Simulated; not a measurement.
**4-layer alpha-Ga2Se3 ferroelectric layer (AB) in a perpendicular field**

What dipole does a perpendicular field induce in the 4-layer alpha-Ga2Se3 ferroelectric layer (AB)? A positive field points along +c.

Method: plane-wave DFT, PBE-D3(BJ), built-in PAW.

### Step 1. Set-up

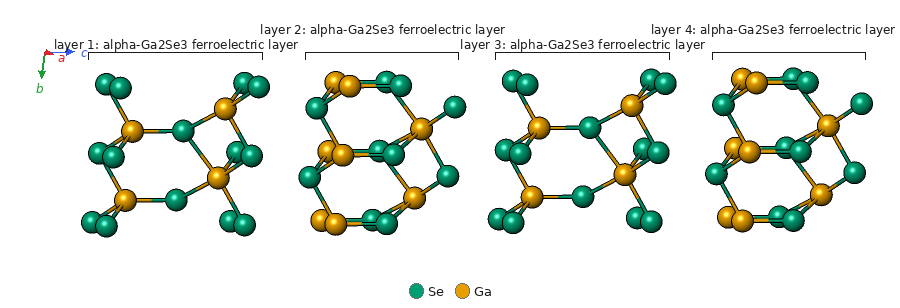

The starting structure, seen from the side, with the c axis across the page (selenium teal, gallium orange). 1×2×1 cells are drawn. Bonds to atoms that aren't drawn are left out. Some periodic images of atoms are drawn too.

The cell holds 20 atoms: 12 Se and 8 Ga. Cell: a = 3.840 Å, b = 3.840 Å, c = 102.181 Å, α = 90.0°, β = 90.0°, γ = 120.0°. Regions: layer 1: alpha-Ga2Se3 ferroelectric layer, 5 atoms (3 Se and 2 Ga); layer 2: alpha-Ga2Se3 ferroelectric layer, 5 atoms (3 Se and 2 Ga); layer 3: alpha-Ga2Se3 ferroelectric layer, 5 atoms (3 Se and 2 Ga); layer 4: alpha-Ga2Se3 ferroelectric layer, 5 atoms (3 Se and 2 Ga). Vacuum lies along c.

### Step 2. Relaxing the slab

The starting cell is a guess, so the in-plane lattice and the atoms are relaxed first, with the slab cut off from its images along the normal.

File input.yaml:

```yaml
crystal:
  lattice:
    - [3.84, 0.0, 0.0]
    - [-1.92, 3.3255375505, 0.0]
    - [0.0, 0.0, 102.1805937804]
  atoms:
    - { symbol: Se, position: [0.0, 0.0, 0.3258935848] }
    - { symbol: Ga, position: [0.3333333333, 0.6666666667, 0.3380242251] }
    - { symbol: Se, position: [0.3333333333, 0.6666666667, 0.3617077829] }
    - { symbol: Ga, position: [0.6666666667, 0.3333333333, 0.3779597183] }
    - { symbol: Se, position: [0.0, 0.0, 0.390192961] }
    - { symbol: Se, position: [0.6666666667, 0.3333333333, 0.4205314028] }
    - { symbol: Ga, position: [0.0, 0.0, 0.4326620432] }
    - { symbol: Se, position: [0.0, 0.0, 0.456345601] }
    - { symbol: Ga, position: [0.3333333333, 0.6666666667, 0.4725975364] }
    - { symbol: Se, position: [0.6666666667, 0.3333333333, 0.4848307791] }
    - { symbol: Se, position: [0.0, 0.0, 0.5151692209] }
    - { symbol: Ga, position: [0.3333333333, 0.6666666667, 0.5272998613] }
    - { symbol: Se, position: [0.3333333333, 0.6666666667, 0.5509834191] }
    - { symbol: Ga, position: [0.6666666667, 0.3333333333, 0.5672353545] }
    - { symbol: Se, position: [0.0, 0.0, 0.5794685972] }
    - { symbol: Se, position: [0.6666666667, 0.3333333333, 0.609807039] }
    - { symbol: Ga, position: [0.0, 0.0, 0.6219376794] }
    - { symbol: Se, position: [0.0, 0.0, 0.6456212372] }
    - { symbol: Ga, position: [0.3333333333, 0.6666666667, 0.6618731725] }
    - { symbol: Se, position: [0.6666666667, 0.3333333333, 0.6741064152] }
  periodic: [true, true, false]
kpoints:
  mp_grid: { grid: [12, 12, 1] }
hamiltonian:
  xc: pbe
  dispersion: d3bj
scf:
  occupations: { method: fermi_dirac, width: 0.05 }
  convergence: { dr2_threshold: 1.0e-09 }
relax:
  f_tol: 0.004
  max_steps: 90
  cell: {}
output:
  write_potential: true
  write_density: true
  volumetric_format: npy
```

Launch:

```sh
$ dft run input.yaml --threads 4 --pin off --max-ram 16384MiB --backend cpu --events-out ev --progress --plain --runs-dir out
```

Numbers of over 12 decimals in the logs are rounded to 6 here.

Log:

```text
Warning: relax.cell: scf.convergence.dr2_threshold = 1e-9 eV is looser than the 9.62653599183e-11 eV advised for a relaxation that steers and ends on the stress (1e-10 eV for each atom of the cell: 20, times the square of relax.cell.stress_2d_tol = 0.05 N/m over 45.6 Å (the atoms' height at the walk's start and 5 Å past either face), 1.097e-2 GPa, over a crystal's default 0.05). What an SCF threshold leaves in a stress goes as its square root, and in the free energy as the threshold itself, and one threshold admits the most on a small cell: [figures from the program's tests cut] Set scf.convergence.dr2_threshold to 9.62653599183e-11 eV or tighter. [rest of the remark cut]
Engine: dft, aarch64-unknown-linux-gnu
Pseudopotentials: kind: paw
Pseudopotential: Se, paw, valence charge 16, recommended cutoff 420 eV (normal), Se.paw
Pseudopotential: Ga, paw, valence charge 13, recommended cutoff 420 eV (normal), Ga.paw
Functional definition: PBE
  parameter kappa = 0.804
  parameter beta = 0.066725
  exchange = pbe_x(kappa = kappa, mu = beta*pi^2/3)
  correlation = pbe_c(beta = beta)
Crystal: 20 atoms, lattice volume = 1304.853 Å³
Basis set: ecut = 420 eV, 25409 PW (Γ), exchange–correlation on 54×54×1440 points (8 copies of the dense FFT grid, shifted against one another)
Bands: 178, of which v1, the nominal top of the filled ones, is band 148 counted from 1 (147 counted from 0)
Symmetry: 6 space group operations
Space group: P3m1 (ITA 156), of the structure as read, at distance tolerance 1.1e-4 Å
k-points: 19 of 144 (time reversal used)
Non-local potential: Se, projectors of the file, l = 0: 2, l = 1: 2, l = 2: 3, l = 3: 1
Non-local potential: Ga, projectors of the file, l = 0: 2, l = 1: 2, l = 2: 3, l = 3: 1
PAW form: soft (Blöchl's): semilocal exchange-correlation on the pseudo side does not see the compensation charge
PAW one-centre angular grid: Se, 590 points (default); XC on 64 Gauss nodes
PAW one-centre angular grid: Ga, 590 points (default); XC on 64 Gauss nodes
Initial density: superposition of atomic densities (neutral atoms: chi_scale 0, normalization atom), corrected by the library's trained network
Initial wavefunctions: pseudopotential atomic-orbital guess
Functional: x = pbe(κ = 0.804, μ = 0.219515), c = pbe(β = 0.066725)
SCF iter   1: F=—  HF=-95908.853706 eV  |F-HF|=—  |Δ(HF+E_count)|=         —  Δρ=1.46e-3  dr2=2.47e0  ethr=1.77e-3  ⟨swp⟩=8.5  Hψ=14400  notcnv=0  defer=178
preconditioner: auto → LDOS  [metal: Δε(μ)=0.093 eV  Ē_g=13.988 eV  σ=0.050 eV  W_gap=0.36  n_scr=266 (ndim 8)  ℏωp=13.6 eV  f_vac=0.622  D(μ)=0.84/eV (n_scr^D=10)  β→1.0]
SCF iter   2: F=—  HF=-95909.041956 eV  |F-HF|=—  |Δ(HF+E_count)|=   1.88e-1  Δρ=4.04e-3  dr2=2.22e0  ethr=8.35e-4  ⟨swp⟩=3.3  Hψ=4529  notcnv=0  defer=385
SCF iter   3: F=—  HF=-95908.871522 eV  |F-HF|=—  |Δ(HF+E_count)|=   1.70e-1  Δρ=2.99e-3  dr2=1.37e0  ethr=7.51e-4  ⟨swp⟩=2.3  Hψ=3890  notcnv=0  defer=382
SCF iter   4: F=—  HF=-95908.735678 eV  |F-HF|=—  |Δ(HF+E_count)|=   1.36e-1  Δρ=6.28e-4  dr2=3.51e-1  ethr=4.64e-4  ⟨swp⟩=2.9  Hψ=4680  notcnv=0  defer=378
SCF iter   5: F=—  HF=-95908.713533 eV  |F-HF|=—  |Δ(HF+E_count)|=   2.21e-2  Δρ=4.25e-4  dr2=3.68e-2  ethr=1.19e-4  ⟨swp⟩=2.2  Hψ=4763  notcnv=0  defer=379
SCF iter   6: F=—  HF=-95908.711267 eV  |F-HF|=—  |Δ(HF+E_count)|=   2.27e-3  Δρ=2.03e-4  dr2=6.03e-3  ethr=1.24e-5  ⟨swp⟩=1.9  Hψ=3755  notcnv=0  defer=376
SCF iter   7: F=—  HF=-95908.711606 eV  |F-HF|=—  |Δ(HF+E_count)|=   3.39e-4  Δρ=1.83e-4  dr2=6.02e-2  ethr=2.04e-6  ⟨swp⟩=2.1  Hψ=3705  notcnv=0  defer=376  recentre
SCF iter   8: F=—  HF=-95908.712763 eV  |F-HF|=—  |Δ(HF+E_count)|=   1.16e-3  Δρ=1.76e-4  dr2=1.03e-1  ethr=2.04e-6  ⟨swp⟩=2.0  Hψ=3465  notcnv=0  defer=376
SCF iter   9: F=—  HF=-95908.711108 eV  |F-HF|=—  |Δ(HF+E_count)|=   1.65e-3  Δρ=7.74e-5  dr2=1.25e-2  ethr=2.04e-6  ⟨swp⟩=1.4  Hψ=3879  notcnv=0  defer=373
SCF iter  10: F=—  HF=-95908.710986 eV  |F-HF|=—  |Δ(HF+E_count)|=   1.22e-4  Δρ=2.60e-5  dr2=4.94e-4  ethr=2.04e-6  ⟨swp⟩=1.0  Hψ=2991  notcnv=0  defer=373
SCF iter  11: F=—  HF=-95908.710993 eV  |F-HF|=—  |Δ(HF+E_count)|=   6.59e-6  Δρ=1.71e-5  dr2=1.84e-4  ethr=1.67e-7  ⟨swp⟩=1.9  Hψ=3190  notcnv=0  defer=373
SCF iter  12: F=—  HF=-95908.710991 eV  |F-HF|=—  |Δ(HF+E_count)|=   1.97e-6  Δρ=1.18e-5  dr2=1.50e-4  ethr=6.21e-8  ⟨swp⟩=2.0  Hψ=3074  notcnv=0  defer=373
SCF iter  13: F=—  HF=-95908.710992 eV  |F-HF|=—  |Δ(HF+E_count)|=   1.35e-6  Δρ=6.80e-6  dr2=2.87e-5  ethr=5.05e-8  ⟨swp⟩=1.5  Hψ=3006  notcnv=0  defer=373
SCF iter  14: F=—  HF=-95908.710980 eV  |F-HF|=—  |Δ(HF+E_count)|=   1.18e-5  Δρ=3.50e-6  dr2=8.20e-7  ethr=9.70e-9  ⟨swp⟩=1.7  Hψ=3071  notcnv=0  defer=373
SCF iter  15: F=—  HF=-95908.711163 eV  |F-HF|=—  |Δ(HF+E_count)|=   1.83e-4  Δρ=2.56e-6  dr2=5.34e-7  ethr=2.77e-10  ⟨swp⟩=2.2  Hψ=4447  notcnv=0  defer=373
SCF iter  16: F=—  HF=-95908.711163 eV  |F-HF|=—  |Δ(HF+E_count)|=   1.08e-7  Δρ=2.09e-6  dr2=5.82e-6  ethr=1.80e-10  ⟨swp⟩=2.4  Hψ=3730  notcnv=0  defer=373  recentre
SCF iter  17: F=—  HF=-95908.711163 eV  |F-HF|=—  |Δ(HF+E_count)|=   7.03e-8  Δρ=7.38e-7  dr2=4.03e-8  ethr=1.80e-10  ⟨swp⟩=2.5  Hψ=3631  notcnv=0  defer=373
SCF iter  18: F=—  HF=-95908.711163 eV  |F-HF|=—  |Δ(HF+E_count)|=   5.66e-9  Δρ=7.83e-7  dr2=4.11e-8  ethr=1.36e-11  ⟨swp⟩=2.9  Hψ=5681  notcnv=0  defer=373
SCF iter  19: F=—  HF=-95908.711163 eV  |F-HF|=—  |Δ(HF+E_count)|=   7.32e-9  Δρ=2.23e-7  dr2=1.12e-9  ethr=1.36e-11  ⟨swp⟩=2.3  Hψ=3942  notcnv=0  defer=373
SCF iter  20: F=-95908.711163 eV  HF=-95908.711163 eV  |F-HF|=4.18e-9  |Δ(HF+E_count)|=   1.20e-8  Δρ=8.80e-8  dr2=2.96e-10  ethr=1.00e-12  ⟨swp⟩=8.9  Hψ=20635  notcnv=0
SCF 1 converged in 20 iterations: F = -95908.711163 eV  dr2 = 2.96e-10
  greatest PAW one-centre occupation: 1.000 electrons in one spin orbital (limit 2), on the Se atom at site 4 (counted from 0), in its partial waves of l = 2
relax step   1: F+E_penalty+E_count = -95908.71116340 eV  Δ(F+E_penalty+E_count) = +0.000e0 eV  max|allowed force component| = 8.503e-1 eV/Å  Δτ_max = 0.0000 Å  P = -10.419 N/m  Ω = 1304.853 Å³  fix = [c, alpha, beta]  reactions: c -0.000 N/m  (20 SCF iters, accepted)
Crystal: 20 atoms, lattice volume = 1280.943 Å³
Basis set: ecut = 420 eV, 25085 PW (Γ), exchange–correlation on 54×54×1440 points (8 copies of the dense FFT grid, shifted against one another)
Initial density: handed on by an earlier stage of this run
Initial wavefunctions: those handed on with the density
iter 1 solved again at ethr=4.80e-4 eV; its pass at ethr=3.10e-3 eV (dr2=1.42e0 eV) is discarded
[...]
SCF iter   2: F=—  HF=-95909.185857 eV  |F-HF|=—  |Δ(HF+E_count)|=   1.59e-4  Δρ=1.53e-5  dr2=1.57e-6  ethr=3.03e-10  ⟨swp⟩=4.2  Hψ=10734  notcnv=0  defer=1
SCF iter   3: F=—  HF=-95909.185855 eV  |F-HF|=—  |Δ(HF+E_count)|=   1.89e-6  Δρ=5.74e-6  dr2=6.27e-7  ethr=3.03e-10  ⟨swp⟩=3.0  Hψ=7026  notcnv=0  defer=1
SCF iter   4: F=—  HF=-95909.185855 eV  |F-HF|=—  |Δ(HF+E_count)|=   2.92e-7  Δρ=2.39e-6  dr2=9.37e-7  ethr=2.12e-10  ⟨swp⟩=3.0  Hψ=6086  notcnv=0  defer=1
SCF iter   5: F=—  HF=-95909.185855 eV  |F-HF|=—  |Δ(HF+E_count)|=   1.05e-7  Δρ=6.95e-7  dr2=6.20e-8  ethr=2.12e-10  ⟨swp⟩=2.3  Hψ=4300  notcnv=0  defer=1
SCF iter   6: F=—  HF=-95909.185855 eV  |F-HF|=—  |Δ(HF+E_count)|=   5.44e-9  Δρ=6.01e-7  dr2=6.61e-8  ethr=2.10e-11  ⟨swp⟩=2.4  Hψ=5221  notcnv=0  defer=1
SCF iter   7: F=—  HF=-95909.185855 eV  |F-HF|=—  |Δ(HF+E_count)|=   7.92e-9  Δρ=2.83e-7  dr2=9.65e-9  ethr=2.10e-11  ⟨swp⟩=1.9  Hψ=3605  notcnv=0  defer=1
SCF iter   8: F=—  HF=-95909.185855 eV  |F-HF|=—  |Δ(HF+E_count)|=   4.92e-9  Δρ=9.19e-8  dr2=1.20e-9  ethr=3.26e-12  ⟨swp⟩=2.3  Hψ=4776  notcnv=0  defer=1
iter 9 met the thresholds in force, and the SCF goes on: an eigenvalue changes by 2.02 meV, over its tolerance of 1.11 meV (output.eigenvalues, Limitations)
SCF iter   9: F=-95909.185855 eV  HF=-95909.185855 eV  |F-HF|=7.44e-9  |Δ(HF+E_count)|=   4.16e-9  Δρ=3.57e-8  dr2=6.60e-11  ethr=1.00e-12  ⟨swp⟩=13.2  Hψ=23404  notcnv=0
SCF iter  10: F=-95909.185855 eV  HF=-95909.185855 eV  |F-HF|=7.45e-9  |Δ(HF+E_count)|=   5.76e-9  Δρ=1.71e-8  dr2=1.67e-11  ethr=1.00e-12  ⟨swp⟩=6.9  Hψ=19436  notcnv=0
SCF 10 converged in 10 iterations: F = -95909.185855 eV  dr2 = 1.67e-11
relax step  10: F+E_penalty+E_count = -95909.18585507 eV  Δ(F+E_penalty+E_count) = +2.239e-3 eV  max|allowed force component| = 6.788e-4 eV/Å  Δτ_max = 0.0000 Å  P = +0.008 N/m  Ω = 1271.272 Å³  fix = [c, alpha, beta]  reactions: c +0.000 N/m  stress off target by 7.78e-3 N/m on what of the cell is left free  SCF on the basis re-selected at this cell (its energy is not comparable with the rows above)  (10 SCF iters)
basis re-selected at this cell: Δ(F+E_penalty+E_count) = +2.239e-3 eV, ΔP = +0.010 N/m vs the last step (what re-selecting the basis moved, of the pressure what is left beyond the Pulay correction that the steps carried, after the strain that the cell walked since its last selection, with what the two solves' SCF thresholds leave and, on support functions, any second-order correction that the steps lacked; it is no m [...]
WARN: The output density's exchange-correlation potential varies sharply where the density is thin. Do not read a vacuum level from v_tot or v_xc, or from such a field of the output density. On a cell that repeats whose density bears no net charge and no dipole along the vacuum's axis use v_es (v_loc + v_h of the components); under efield.dipole_correction with no amplitude use v_es + v_field, which holds any externa [...]
SCF converged after 10 iterations
an eigenvalue changed by more than its tolerance at an iteration that met the thresholds in force, so the SCF went on 1 time: the last check found none over its tolerance
Free energy (F): -95909.185855 eV
Harris-Foulkes:  -95909.185855 eV  (|F-HF|=7.45e-9)
Internal energy: -95909.175364 eV  (E = F + TS)
E sigma→0 (E₀):  -95909.180609 eV
Entropy (-TS):   -0.010491 eV (-0.525 meV/atom)
Fermi energy:    -4.885546 eV
--- Per-component energies (eV) ---
  E_band       = -8970.825417
  E_kinetic    = 2347.291545
  E_local      = -8395984.731549  (includes V_loc(G=0)·N_el)
  E_nonlocal   = -3736.216089
  E_hartree    = 4195366.852247
  E_xc         = -1798.805563
  E_vxc        = -1636.853236  (∫ρ·V_xc dr)
  E_paw        = -38864.567466  (= ΣΔE_a)
  E_vpaw       = -694.013020  (= ΣTr[D̂ρ^β])
  E_aug_tail   = -0.008077  (compensation charges beyond the density's cutoff)
  E_ewald      = 4146767.096325
  E_disp       = -6.086737  (pairwise vdW)
  E_smearing   = -0.010491  (= −TS)
  E_closure    = 0.000000  (closes the sum)
  Σ components = -95909.185855   (vs F -95909.185855, Δ=0.00e0)
--- Forces (eV/Å), atoms counted from 1 ---
  atom   1  Se    -0.00000000    -0.00000000     0.00004317
  atom   2  Ga     0.00000000     0.00000000     0.00017965
  atom   3  Se     0.00000000    -0.00000000    -0.00014888
  atom   4  Ga     0.00000000     0.00000000    -0.00042921
  atom   5  Se     0.00000000     0.00000000     0.00014340
  atom   6  Se     0.00000000    -0.00000000     0.00007463
  atom   7  Ga     0.00000000     0.00000000     0.00067880
  atom   8  Se    -0.00000000    -0.00000000     0.00029859
  atom   9  Ga    -0.00000000     0.00000000    -0.00033283
  atom  10  Se     0.00000000     0.00000000    -0.00056267
  atom  11  Se    -0.00000000    -0.00000000    -0.00003753
  atom  12  Ga     0.00000000     0.00000000    -0.00026805
  atom  13  Se    -0.00000000     0.00000000     0.00052904
  atom  14  Ga     0.00000000     0.00000000    -0.00018461
  atom  15  Se     0.00000000     0.00000000    -0.00012168
  atom  16  Se     0.00000000    -0.00000000     0.00010955
  atom  17  Ga     0.00000000     0.00000000     0.00030653
  atom  18  Se     0.00000000    -0.00000000    -0.00016385
  atom  19  Ga     0.00000000     0.00000000    -0.00022134
  atom  20  Se     0.00000000     0.00000000     0.00010750
  max |Σ_I F_I| component: 2.01e-7 eV/Å
--- 2D stress c σ (N/m, compression-positive) ---
        0.007785      -0.000000       0.000000
       -0.000000       0.007785       0.000000
        0.000000       0.000000       0.000000
  P = ½ c Tr σ = 0.0078 N/m
--- Band table (eV; the first three rows and the last of 19) ---
  k-point 0: bands = [... 144 lower, -5.2603, -5.2603, -5.1267, -5.1267, -4.9703, -4.4584, -4.0967, -3.7103, ... 26 higher]
  k-point 1: bands = [... 144 lower, -5.5665, -5.3394, -5.2982, -4.9690, -4.4879, -3.9683, -3.6110, -3.3288, ... 26 higher]
  k-point 2: bands = [... 144 lower, -5.7544, -5.6312, -5.2488, -4.9243, -3.9774, -3.5166, -3.2477, -3.1278, ... 26 higher]
  k-point 18: bands = [... 144 lower, -6.6013, -6.2376, -5.8354, -5.4680, -4.0017, -3.7279, -3.4569, -3.1673, ... 26 higher]
  the weakly bound empty levels are not read free of the cell's end (no_gap_told)
--- Relaxed structure (9 steps of the walk, 9 accepted, 1 SCFs on fresh bases) ---
  F+E_penalty+E_count = -95909.18585507 eV   max|allowed force component| = 6.788e-4 eV/Å   (the final SCF, on the basis selected at the relaxed cell)
  cell:  # Å, volume = 1271.2720 Å³
    - [3.790266, -1.840521092789052e-18, 0]
    - [-1.895133, 3.282467, 0]
    - [0, 0, 102.1805937804]
  atoms:
    - { symbol: Se, position: [1.6097239940801736e-17, 0, 0.331342] }
    - { symbol: Ga, position: [0.333333, 0.666667, 0.342601] }
    - { symbol: Se, position: [0.333333, 0.666667, 0.365558] }
    - { symbol: Ga, position: [0.666667, 0.333333, 0.380994] }
    - { symbol: Se, position: [9.314496970634102e-18, 0, 0.393346] }
    - { symbol: Se, position: [0.666667, 0.333333, 0.423691] }
    - { symbol: Ga, position: [6.401443441329311e-18, 0, 0.434829] }
    - { symbol: Se, position: [4.478878411965905e-18, 0, 0.457862] }
    - { symbol: Ga, position: [0.333333, 0.666667, 0.473188] }
    - { symbol: Se, position: [0.666667, 0.333333, 0.485578] }
    - { symbol: Se, position: [-4.662547964400783e-19, 0, 0.515011] }
    - { symbol: Ga, position: [0.333333, 0.666667, 0.526140] }
    - { symbol: Se, position: [0.333333, 0.666667, 0.549177] }
    - { symbol: Ga, position: [0.666667, 0.333333, 0.564484] }
    - { symbol: Se, position: [-7.63672294537058e-18, 0, 0.576884] }
    - { symbol: Se, position: [0.666667, 0.333333, 0.607292] }
    - { symbol: Ga, position: [-1.0359203342562822e-17, 0, 0.618431] }
    - { symbol: Se, position: [-1.2260216918043111e-17, 0, 0.641471] }
    - { symbol: Ga, position: [0.333333, 0.666667, 0.656995] }
    - { symbol: Se, position: [0.666667, 0.333333, 0.669374] }
```

Wall time 36 min (4 threads of Arm Neoverse V2, shared host); peak memory 5.9 GiB; 2.4 h of CPU time.

The steps of the relaxation:

| step | energy less that of the first step (eV) | largest force component (eV/Å) | volume (Å³) |
| --- | --- | --- | --- |
| 1 | 0.0000 | 0.8503 | 1304.85 |
| 2 | -0.3763 | 0.4374 | 1280.94 |
| 3 | -0.4536 | 0.1442 | 1266.34 |
| 4 | -0.4666 | 0.0619 | 1267.94 |
| 5 | -0.4760 | 0.0522 | 1269.28 |
| 6 | -0.4765 | 0.0300 | 1270.40 |
| 7 | -0.4769 | 0.0101 | 1271.35 |
| 8 | -0.4769 | 0.0032 | 1271.19 |
| 9 | -0.4769 | 0.0007 | 1271.27 |
| 10* | -0.4747 | 0.0007 | 1271.27 |

Relaxation steps marked * repeat the geometry before them on a plane-wave basis chosen anew for their cell, so energy and pressure can jump there.

The run keeps the 6 symmetry operations that it works with, so distortions that break them were not tested.

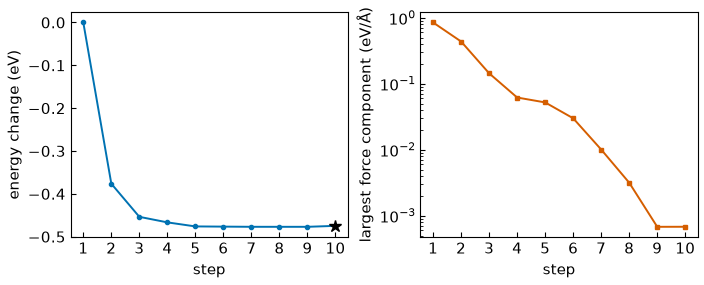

Energy and largest force along the relaxation. Stars mark steps on a basis chosen anew.

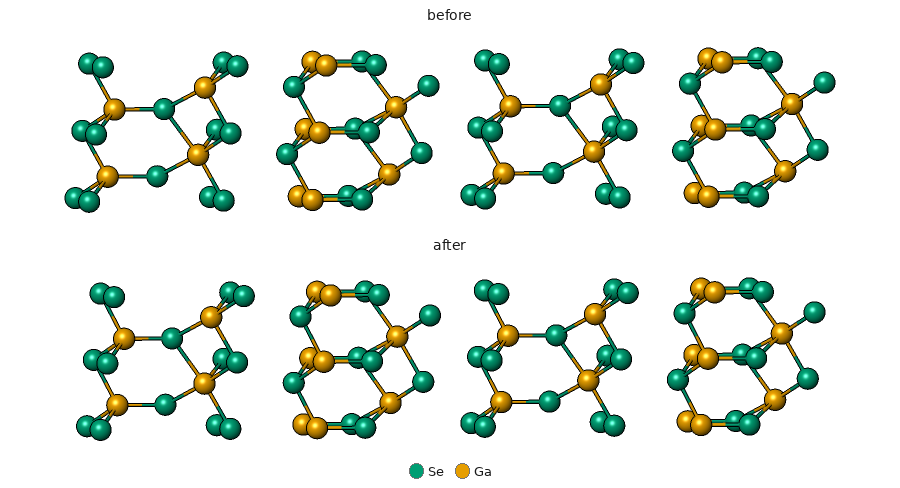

The structure before and after the relaxation, drawn at the same scale. Bonds to atoms that aren't drawn are left out.

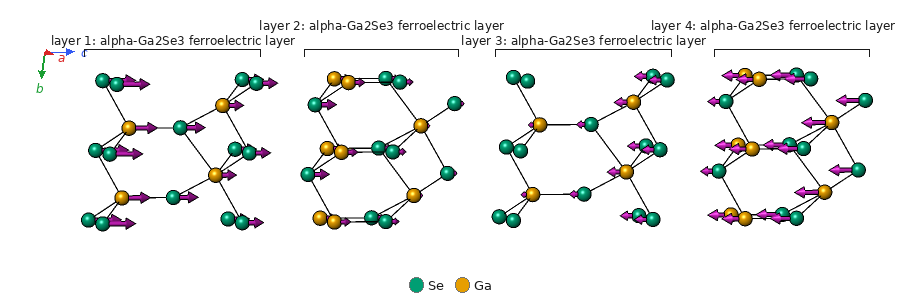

Displacements in the relaxation, exaggerated, measured against the changing cell; the longest in the cell stands for 0.56 Å. Bonds to atoms that aren't drawn are left out. 1×2×1 cells are drawn. Some periodic images of atoms are drawn too.

| cell as run | before | after | change |
| --- | --- | --- | --- |
| a (Å) | 3.840 | 3.790 | -1.3 % |
| b (Å) | 3.840 | 3.790 | -1.3 % |

The atoms that moved most (Å, along periodic axes as changes of fractional coordinates times the final cell, across vacuum about the mean position):

| atom | dx | dy | dz | length |
| --- | --- | --- | --- | --- |
| Se1 | 0.000 | 0.000 | 0.557 | 0.557 |
| Ga19 | 0.000 | 0.000 | -0.498 | 0.498 |
| Se20 | 0.000 | 0.000 | -0.484 | 0.484 |
| Ga2 | 0.000 | 0.000 | 0.468 | 0.468 |
| Se18 | 0.000 | 0.000 | -0.424 | 0.424 |
| Se3 | 0.000 | 0.000 | 0.393 | 0.393 |
| Ga17 | 0.000 | 0.000 | -0.358 | 0.358 |
| Se6 | 0.000 | 0.000 | 0.323 | 0.323 |

This step gave:

| Property | Result |
| --- | --- |
| energy at zero smearing | -95909.1806 eV |

The lattice constant a goes from 3.840 to 3.790 Å.

[end of part 1 of 3]

[Logs are printed without paths, hosts, clocks, repeated set-up lines and the standing remarks that a program may print on its own settings, such as how far it seeks lower states.]

[Hosts, paths, dates, database ids (printed as entryN), source tags and the programs' standing remarks are cut or masked in the printed files.]

[Maps of the electrostatic potential energy from the program leave out the sawtooth potential of an applied field or a dipole correction, so their vacuum need not be flat; planar profiles and work functions include it.]
